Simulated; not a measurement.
# CH5ISn2: what the fields show

```xyz
9

C    -1.5941    0.1425    0.9192
I     1.1477   -1.7484   -1.2729
Sn    0.2289   -0.9681    1.4049
Sn    2.9546   -0.3012    0.7086
H    -2.2924   -0.5158    0.3690
H    -1.3282    1.0216    0.3037
H    -2.0694    0.4784    1.8624
H    -0.3225   -2.5393    1.9613
H     2.2268    1.2495    0.1347
```

Geometry: PBE-D3(BJ)/def2-SVP; core potentials replace the inner electrons of I and Sn.

All numbers below come from isolated molecule in a Gaussian basis; Kohn-Sham density functional theory, functional PBE0.

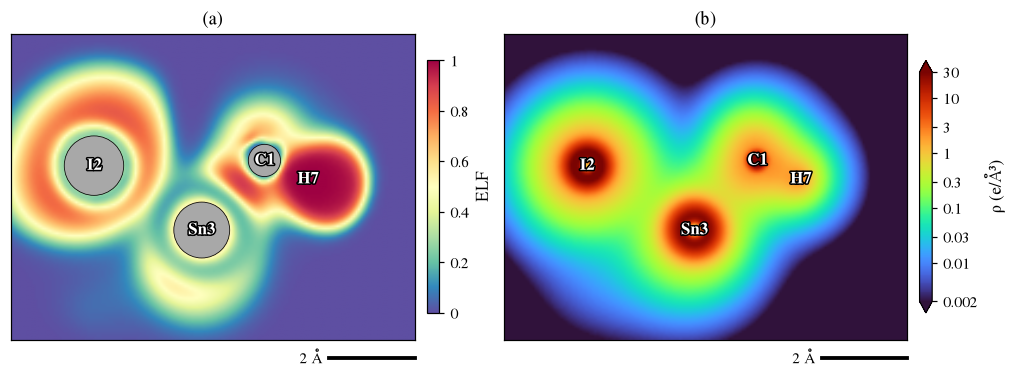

Figure 1. (a) ELF; (b) electron density on the plane of atoms Sn3, C1 and H7. Grey discs cover the atomic cores in the ELF map.

### What does the map show?

- The section cuts through C, I, Sn and H sites.
- C–Sn (2.19 Å): the density is about 0.66 e/Å³ at the midpoint; the ELF peaks at about 0.90 in the valence shell of C, 0.7 Å from its nucleus, and drops to about 0.20 between the two atoms.
- Sn–I (2.94 Å): the density is about 0.31 e/Å³ at the midpoint; the ELF peaks at about 0.70 in the valence shell of I, 1.2 Å from its nucleus, and drops to about 0.15 between the two atoms.
- C–H (1.11 Å): ρ at the midpoint is about 1.9 e/Å³; the ELF climbs to about 1 towards the hydrogen, as it does in any bond to H; an ordinary covalent bond to hydrogen.
- The ELF also peaks beside I2, away from the bonds: lone-pair regions.

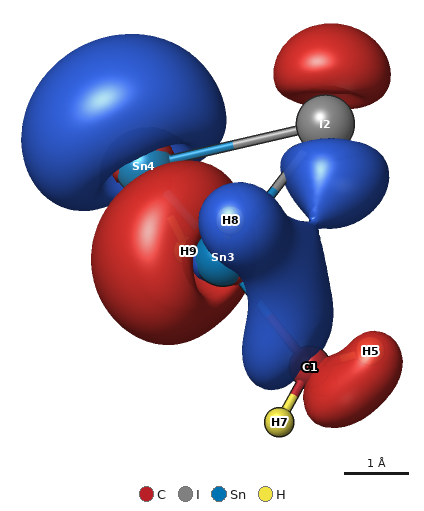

Figure 2. The HOMO at ±0.08 Å⁻³ᐟ² (blue and red are the two phases), seen at an oblique angle.

### What is the character of this orbital?

It lies mainly on Sn4 (about 45 %), Sn3 (about 30 %), I2 (about 10 %) and C1 (about 5 %). Its energy is −6.54 eV.

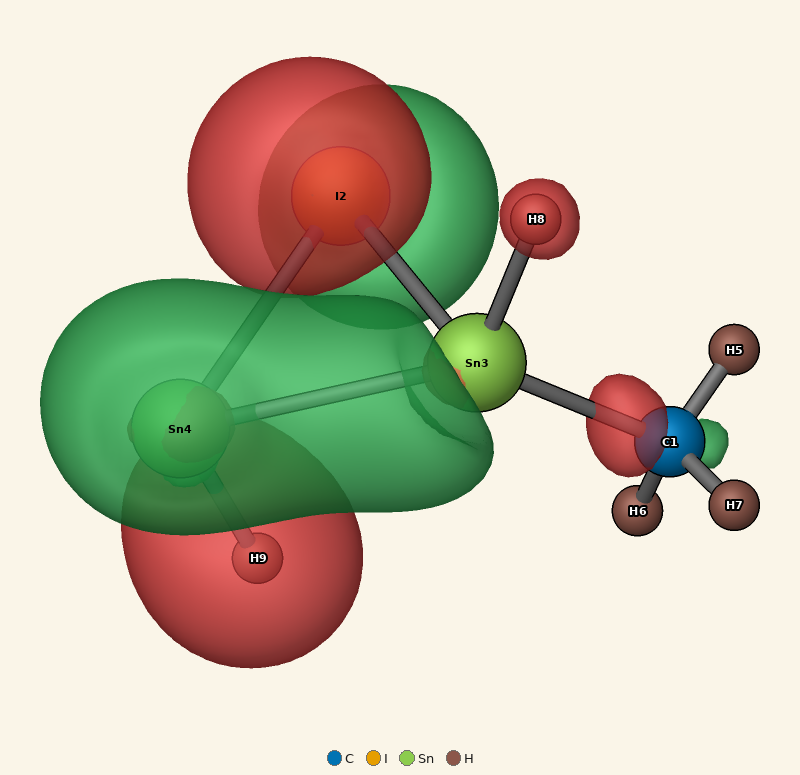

Figure 3. The HOMO−1 at ±0.1 Å⁻³ᐟ² (green and red are the two phases), seen at a tilt.

### Where does this orbital lie, and at what energy?

It lies mainly on I2 (about 35 %), Sn4 (about 30 %), H9 (about 15 %) and Sn3 (about 15 %). Its energy is −7.04 eV.

Run time: the run behind this (9 atoms in its input) needed 20 s on 2 threads of Arm Neoverse V1. The command was `dft run input.yaml --threads 2 --pin off --max-ram 4350MiB --events-out events.jsonl --progress --plain --runs-dir runs`. The host was shared, so the time is rough. The program was a development build.
